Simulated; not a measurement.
CHBrCl2

Input file:

```
crystal:
  periodic: [false, false, false]
  atoms:
    - {symbol: C, position_ang: [-0.151355, -0.646696, -1.021990]}
    - {symbol: Br, position_ang: [0.505037, 0.189001, 2.614175]}
    - {symbol: Cl, position_ang: [1.022235, -0.412354, 0.085112]}
    - {symbol: Cl, position_ang: [-0.995806, -2.114312, -1.145346]}
    - {symbol: H, position_ang: [-0.620072, 0.228260, -1.479780]}
basis:
  gaussian:
    orbitals: def2-TZVPD
magnetization:
  spin_polarized: false
total_charge: 0
output: {forces: true, orbitals: {seedname: orbitals}}
hamiltonian:
  xc: {name: PBE0}
```

Launched as:

```sh
dft run input.yaml --threads 2 --pin off --max-ram 4350MiB --events-out events.jsonl --progress --plain --runs-dir runs
```

Geometry: B3LYP-D3(BJ)/def2-SVP.

Theory: isolated molecule in a Gaussian basis; Kohn-Sham density functional theory, functional PBE0.

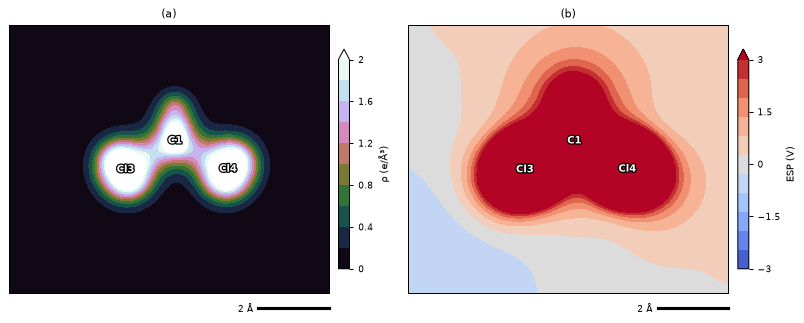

Figure 1. (a) electron density; (b) electrostatic potential on the plane of atoms Cl3, C1 and Cl4.

Interpret the plot.

Answer.
- The plane passes through C and Cl nuclei.
- C–Cl (1.63 Å): the density is about 1.8 e/Å³ at the midpoint.
- C–Cl (1.70 Å): the density is about 1.6 e/Å³ at the midpoint.
- In this plane, outside the dense part of the molecule, the potential is most negative (−0.6 V) near Br2, which lies off the plane.

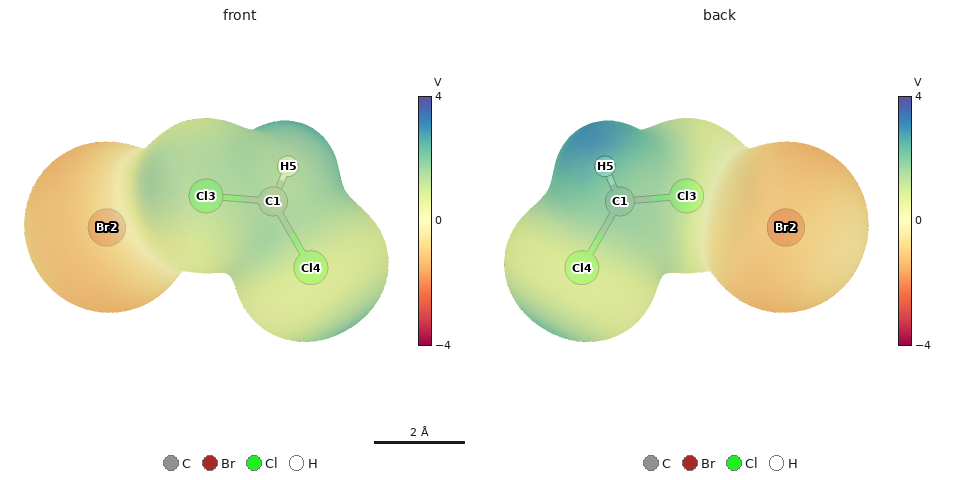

Figure 2. The electrostatic potential painted on the density surface at 0.004 e/bohr³, seen from the front and from behind; red is negative and blue positive.

Which sites attract a positive test charge, and which a negative one?

Answer. A positive charge is drawn to the negative regions and a negative charge to the positive ones. The most negative region (about −1.3 V) lies over Br2, the most positive (about +3.1 V) over H5. Cl4 shows a σ-hole: about +2.1 V at the tip opposite its bond, against about +0.7 V on its flanks.

How polar is the molecule by this calculation?

Answer. Its dipole moment is 5.55 D.

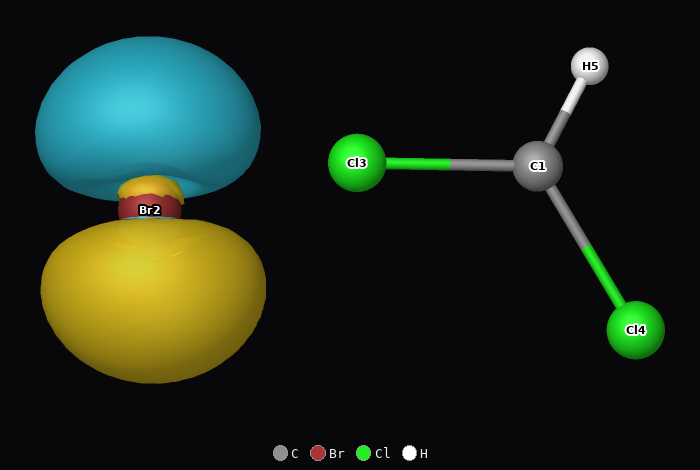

Figure 3. The HOMO−1 at ±0.2 Å⁻³ᐟ² (yellow and cyan are the two phases), seen at a tilt.

Where does this orbital lie, and at what energy?

Answer. Its weight (Hirshfeld) is mainly on Br2 (about 95 %); largely a lone pair of Br2. Its energy is −7.27 eV.

Run time: the run behind this (5 atoms in its input) took 8.7 s of wall time on 2 threads of Arm Neoverse V1. The host was shared, so the time is rough. The program was a development build.
